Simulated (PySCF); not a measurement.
# C$_{2}$H$_{6}$F$_{2}$Si: geometry relaxation

C$_{2}$H$_{6}$F$_{2}$Si, SMILES C[Si](C)(F)F, computed with PBE0-D3(BJ)/def2-SVP geometry optimisation, gas phase (PySCF 2.14.0).

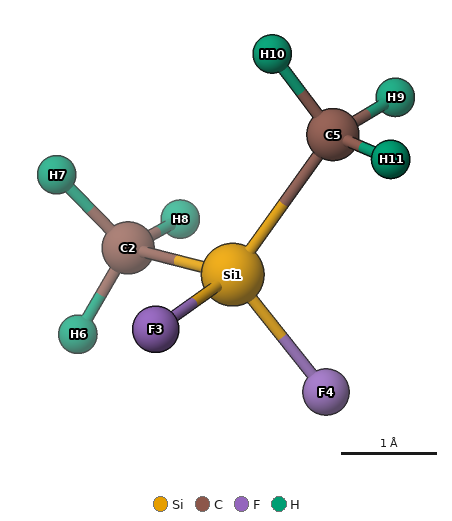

The input geometry (ball-and-stick view, seen at a tilt; atoms are numbered from 1 in the order of the input). Bond lengths as drawn: C–H 1.06 to 1.10 Å, C–Si 1.87 to 1.91 Å and F–Si 1.57 to 1.60 Å.

The input
```
{"job": {"xc": "PBE0", "basis": "def2-SVP", "d3": "d3bj", "grid": 2, "kind": "geom", "shake": 0.01}, "charge": 0, "multiplicity": 1}
Si     0.253686    -0.196300    -0.560924
C     -0.009978    -1.433213     0.815721
F      1.736478    -0.224680    -1.086891
F     -0.502154    -0.675434    -1.887240
C     -0.251625     1.608519    -0.213668
H      0.301588    -2.413396     0.488889
H      0.591529    -1.175608     1.695705
H     -1.028211    -1.489782     1.119528
H     -1.302497     1.708394     0.070854
H      0.321460     2.024033     0.632473
H     -0.077588     2.238967    -1.064147
```

The first line tells a small driver script what to run in PySCF; the rest is the geometry in Å.

Run as:
```bash
OMP_NUM_THREADS=1 python <driver script> task.json out
```

Log
```
step   0  E = -568.43932776  max force = 0.040128
step   1  E = -568.44281348  max force = 0.015103
step   2  E = -568.44575161  max force = 0.007060
step   3  E = -568.44639495  max force = 0.002857
step   4  E = -568.44652375  max force = 0.002076
step   5  E = -568.44655051  max force = 0.000556
step   6  E = -568.44655239  max force = 0.000214
optimisation converged
```

Trajectory as extended XYZ (Å, eV, eV/Å), 7 frames, from step=0 to step=6
```
11
Properties=species:S:1:pos:R:3:forces:R:3 step=0 energy=-15468.02198
Si    0.2537   -0.1963   -0.5609   -1.6094   1.0043   0.9731
C    -0.0100   -1.4332    0.8157    1.1493   0.9302  -0.4588
F     1.7365   -0.2247   -1.0869    2.0635   0.0430  -0.1103
F    -0.5021   -0.6754   -1.8872   -0.9023  -0.3601  -0.5612
C    -0.2516    1.6085   -0.2137    0.3239  -1.2552   0.9535
H     0.3016   -2.4134    0.4889    0.2177  -0.7017  -0.2816
H     0.5915   -1.1756    1.6957    0.0890   0.0925   0.1136
H    -1.0282   -1.4898    1.1195   -1.3218  -0.0037   0.3248
H    -1.3025    1.7084    0.0708   -0.3139  -0.1462  -0.0267
H     0.3215    2.0240    0.6325    0.0958  -0.0718  -0.0540
H    -0.0776    2.2390   -1.0641    0.2081   0.4688  -0.8724
11
Properties=species:S:1:pos:R:3:forces:R:3 step=1 energy=-15468.11683
Si    0.1422    0.2544   -0.5380    0.2787  -0.7766  -0.2179
C     0.3263   -1.5769   -0.3306   -0.2894   0.1032   0.7233
F     1.6171    0.8099   -0.9319   -0.1553   0.2618  -0.1153
F    -0.8515    0.4583   -1.8095    0.1263   0.3298   0.1231
C    -0.4649    1.2739    0.8853   -0.1215   0.2772  -0.4434
H     0.7114   -2.1576   -1.1778    0.0057   0.2325  -0.1784
H     0.9900   -1.7452    0.5328    0.0383  -0.1242  -0.0026
H    -0.6631   -1.9752   -0.0503    0.0360  -0.1490  -0.0399
H    -1.4837    1.0421    1.2262   -0.0285  -0.0979  -0.1136
H     0.1922    1.2993    1.7623    0.1922  -0.0962  -0.0298
H    -0.4826    2.2879    0.4414   -0.0826   0.0394   0.2945
11
Properties=species:S:1:pos:R:3:forces:R:3 step=2 energy=-15468.19678
Si    0.1542    0.2483   -0.5506    0.0728  -0.1872  -0.0434
C     0.3137   -1.5772   -0.2896   -0.1233   0.0344   0.3630
F     1.6090    0.8434   -0.9597   -0.0616  -0.0052  -0.1018
F    -0.8379    0.5023   -1.8108    0.0916   0.0386  -0.0206
C    -0.4609    1.2704    0.8574   -0.0540   0.2652  -0.1068
H     0.6975   -2.1185   -1.1637    0.0240   0.0603  -0.1023
H     0.9881   -1.7705    0.5617    0.0086  -0.0133  -0.0666
H    -0.6695   -2.0000   -0.0225    0.0370  -0.0086  -0.0587
H    -1.4762    1.0052    1.1852    0.0048  -0.0839  -0.0035
H     0.2127    1.2605    1.7255    0.0280  -0.0747   0.0140
H    -0.4975    2.3070    0.4770   -0.0278  -0.0255   0.1267
11
Properties=species:S:1:pos:R:3:forces:R:3 step=3 energy=-15468.21429
Si    0.1611    0.2480   -0.5610   -0.0384   0.1469   0.0606
C     0.3051   -1.5692   -0.2638   -0.0183  -0.0295   0.0742
F     1.6091    0.8379   -0.9973   -0.0001  -0.0572  -0.0319
F    -0.8166    0.5057   -1.8300    0.0131  -0.0451  -0.0440
C    -0.4606    1.2750    0.8475    0.0314   0.0895  -0.0524
H     0.6882   -2.0886   -1.1544    0.0073  -0.0039  -0.0090
H     0.9880   -1.7719    0.5763    0.0140   0.0031  -0.0278
H    -0.6760   -1.9995   -0.0081    0.0062   0.0085  -0.0274
H    -1.4692    0.9759    1.1690    0.0107  -0.0551   0.0175
H     0.2178    1.2320    1.7129   -0.0205  -0.0483   0.0169
H    -0.5135    2.3255    0.5188   -0.0053  -0.0090   0.0232
11
Properties=species:S:1:pos:R:3:forces:R:3 step=4 energy=-15468.21779
Si    0.1622    0.2545   -0.5669   -0.0266   0.1068   0.0256
C     0.3008   -1.5611   -0.2529    0.0103  -0.0147  -0.0241
F     1.6118    0.8296   -1.0159    0.0112  -0.0333  -0.0012
F    -0.8075    0.5011   -1.8445   -0.0105  -0.0376  -0.0147
C    -0.4594    1.2777    0.8434    0.0272   0.0282  -0.0103
H     0.6836   -2.0771   -1.1466    0.0006  -0.0145   0.0120
H     0.9879   -1.7649    0.5827    0.0066   0.0046  -0.0023
H    -0.6803   -1.9923   -0.0016   -0.0043   0.0031  -0.0027
H    -1.4627    0.9562    1.1616    0.0045  -0.0204   0.0084
H     0.2183    1.2126    1.7086   -0.0157  -0.0212   0.0059
H    -0.5212    2.3347    0.5420   -0.0033  -0.0008   0.0034
11
Properties=species:S:1:pos:R:3:forces:R:3 step=5 energy=-15468.21852
Si    0.1621    0.2597   -0.5706   -0.0043   0.0232  -0.0039
C     0.2992   -1.5562   -0.2502    0.0092  -0.0006  -0.0286
F     1.6148    0.8241   -1.0229    0.0033  -0.0046   0.0036
F    -0.8055    0.4962   -1.8521   -0.0091  -0.0117   0.0061
C    -0.4585    1.2792    0.8420    0.0102   0.0036   0.0008
H     0.6820   -2.0758   -1.1420   -0.0012  -0.0059   0.0084
H     0.9875   -1.7578    0.5848   -0.0007   0.0024   0.0055
H    -0.6822   -1.9864    0.0013   -0.0021   0.0001   0.0065
H    -1.4591    0.9468    1.1581   -0.0012  -0.0015  -0.0006
H     0.2177    1.2019    1.7074   -0.0024  -0.0050   0.0004
H    -0.5245    2.3394    0.5542   -0.0018   0.0000   0.0017
11
Properties=species:S:1:pos:R:3:forces:R:3 step=6 energy=-15468.21857
Si    0.1620    0.2611   -0.5720    0.0016  -0.0018  -0.0058
C     0.2992   -1.5550   -0.2508    0.0045   0.0010  -0.0110
F     1.6158    0.8234   -1.0233   -0.0019   0.0030  -0.0013
F    -0.8063    0.4950   -1.8533   -0.0044  -0.0016   0.0065
C    -0.4581    1.2791    0.8417    0.0029   0.0000   0.0016
H     0.6818   -2.0776   -1.1406   -0.0005  -0.0018   0.0027
H     0.9871   -1.7547    0.5851   -0.0011   0.0011   0.0033
H    -0.6824   -1.9842    0.0024   -0.0002   0.0001   0.0042
H    -1.4586    0.9451    1.1568   -0.0010   0.0012  -0.0018
H     0.2176    1.1986    1.7071    0.0003  -0.0014  -0.0004
H    -0.5246    2.3401    0.5570   -0.0001   0.0000   0.0021
```

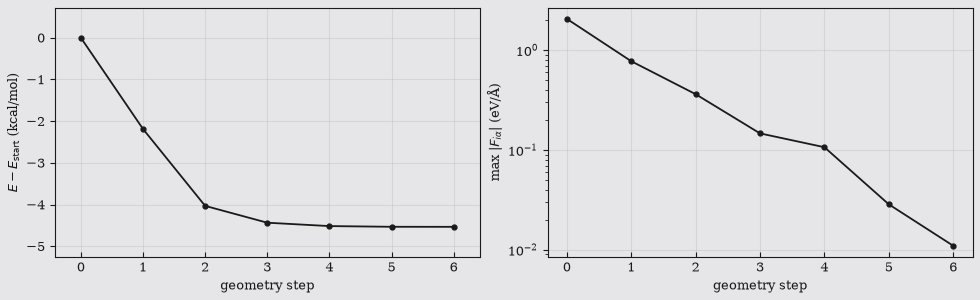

Progress of the relaxation, step by step (steps are counted from 0).

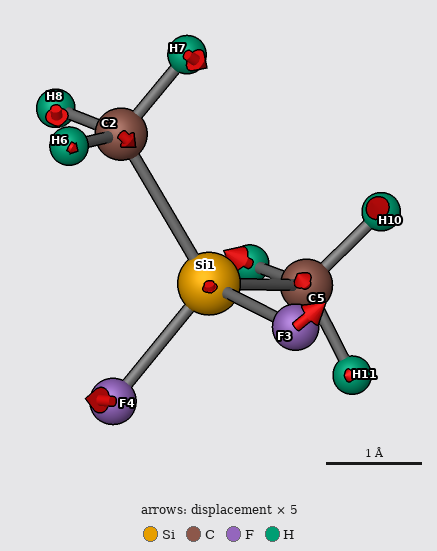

The starting structure with the displacements as red arrows, magnified 5 times (ball-and-stick view, seen at a tilt). The two geometries are laid on each other by the best rigid fit. The energy falls by 4.53 kcal/mol in 6 geometry steps. Largest force component: 2.1 eV/Å at the start, 0.011 eV/Å at the end. The largest move after the best rigid fit is that of F3, 0.090 Å. By element the largest moves are F 0.090 Å, H 0.081 Å, C 0.047 Å, Si 0.029 Å. Among the contacts that change: Si1–C5 1.906 → 1.849 Å, Si1–F3 1.574 → 1.623 Å, C2–H8 1.064 → 1.101 Å, C5–H11 1.073 → 1.101 Å. Among the angles that change: F3–Si1–F4 99.4° → 105.4°, C2–Si1–F3 111.5° → 108.8°, H9–C5–H10 105.4° → 108.1°. (Atoms are counted from 1 in the order of the input.)

Summary

| quantity | value |
| --- | --- |
| outcome | converged |
| total energy | −568.446552 hartree |
| dipole moment | 2.52 D |
| point group | C2v |
| hardware | 1 CPU thread, shared host |
| wall time | 27 s |
| peak memory | 0.55 GiB |

Hardware: one thread of Intel Xeon 6975P-C. The machine was shared with other jobs.
